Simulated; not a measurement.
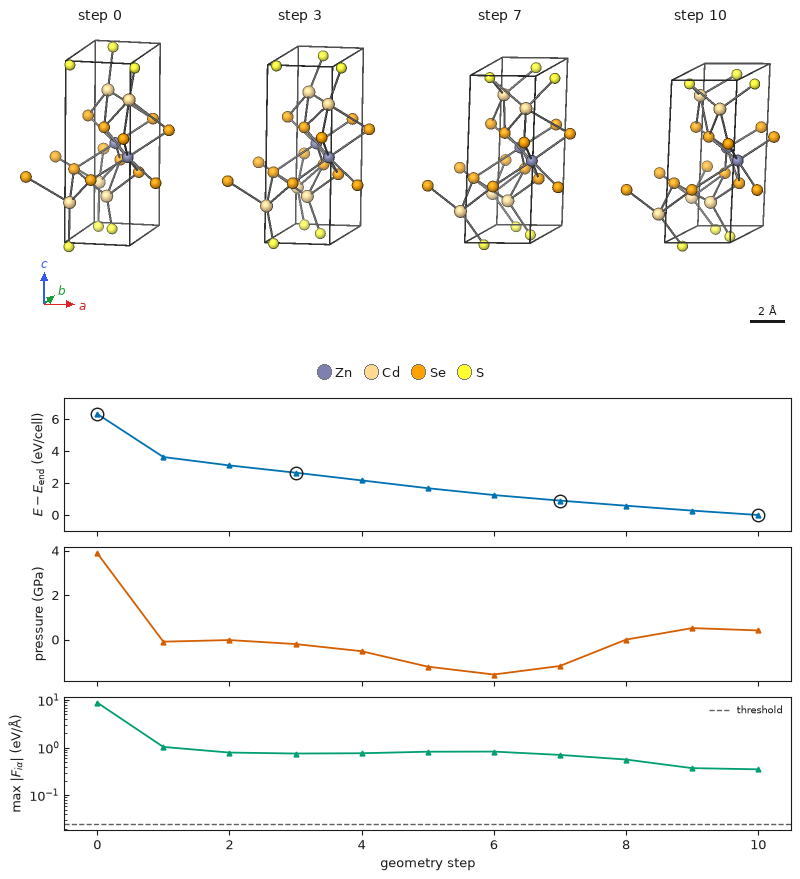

Frames of a relaxation of a crystal of ZnCd2Se2S (a generated structure, set up in P1) (coarse preliminary run), marked on the history of the run. A ball-and-stick model of the cell of the calculation, seen slightly off an axis.

All numbers below come from DFT PBE, scalar-relativistic, plane waves, PAW.

Input
```yaml
crystal:
  lattice:
    - [4.0236580498, 0.0082110379, -0.0032322289]
    - [0.0142219348, 7.0151492529, 0.0765652023]
    - [-0.008817672, 0.1205931483, 11.0705802895]
  atoms:
    - { symbol: Zn, position: [0.9538863207, 0.0248441876, 0.4831938754] }
    - { symbol: Zn, position: [0.5406508131, 0.509562627, 0.4996747785] }
    - { symbol: Cd, position: [1.0702751787, 0.0034292013, 0.220614424] }
    - { symbol: Cd, position: [0.4201252549, 0.4937400948, 0.2067854478] }
    - { symbol: Cd, position: [0.428336139, 0.4964181958, 0.7912257041] }
    - { symbol: Cd, position: [-0.0251264745, 0.0132058106, 0.8002530615] }
    - { symbol: Se, position: [0.9863366909, 0.3306037965, 0.3674015615] }
    - { symbol: Se, position: [0.4754338483, 0.8251841674, 0.3714947297] }
    - { symbol: Se, position: [0.5405264954, 0.1261870236, 0.6298070102] }
    - { symbol: Se, position: [0.048358485, 0.6647890935, 0.6251307039] }
    - { symbol: S, position: [1.0587701088, 0.0126790718, 0.9763757089] }
    - { symbol: S, position: [0.5024271398, 0.4993567301, 0.0280429945] }
basis:
  ecutwfc: 420
kpoints:
  mp_grid: { grid: [6, 4, 2] }
hamiltonian:
  xc: pbe
scf:
  occupations: { method: gaussian, width: 0.2 }
  lower_state_search: "off"
output:
  forces: true
  stress: true
  eigenvalues: true
relax:
  adjacent_minimum: "off"
  f_tol: 0.025
  max_steps: 60
  cell: { stress_tol: 0.25 }
```

Command:
```bash
dft run input.yaml --threads 1 --pin off --max-ram 2560MiB --backend cpu --events-out ev --progress --plain --runs-dir out
```

### What happens along the run?

The run was cut off at its time limit before the relaxation converged, so the last structure is only a point on the way. The largest move relative to the cell is that of Cd5, 1.19 Å roughly along [−2 −1 1]. Largest moves by element: Cd 1.19 Å, S 1.13 Å, Zn 0.49 Å, Se 0.40 Å. Cell: a 4.024 → 4.025 Å (0.0 %), b 7.016 → 7.005 Å (−0.1 %), c 11.071 → 9.964 Å (−10.0 %), α 88.8° → 92.1°, β 90.1° → 85.2°, γ 89.8° → 86.2°. Volume −10.7 %. Near-neighbour distances that change, for instance: Cd5–S12 4.559 → 2.560 Å, Cd6–S12 4.759 → 2.959 Å, Cd6–S11 4.173 → 2.609 Å, Cd5–S11 4.204 → 2.657 Å. New bonds form: Cd5–S11 (4.20 → 2.66 Å), Cd5–S12 (4.56 → 2.56 Å), Cd6–S11 (4.17 → 2.61 Å), Cd6–S12 (4.76 → 2.96 Å). Bond angles that change, for instance: Cd3–S11–Cd6 171.1° → 87.9°, Cd4–S12–Cd5 163.9° → 86.8°, Se8–Cd3–S11 121.1° → 164.1°. The space group stays P1 (No. 1). After 10 geometry steps the energy has fallen by 6.326 eV per cell of the calculation. Largest force component: 8.9 eV/Å at the start, 0.35 eV/Å at the end. The pressure goes from 3.89 to 0.41 GPa. From step 0 to 3: S12 moves most (0.52 Å), volume −2.8 %, energy −3.678 eV per cell of the calculation. From step 3 to 7: S11 moves most (0.64 Å), volume −5.5 %, energy −1.746 eV per cell of the calculation. From step 7 to 10: Cd6 moves most (0.54 Å), volume −2.8 %, energy −0.901 eV per cell of the calculation.

The PBE cell relaxation behind this (12 atoms in its input) was stopped at its time limit after 8.5 min of wall time on one thread of AMD EPYC 9R45 (Zen 5), with a peak memory of 1 GiB. The host was shared with other jobs. The program was a development build.
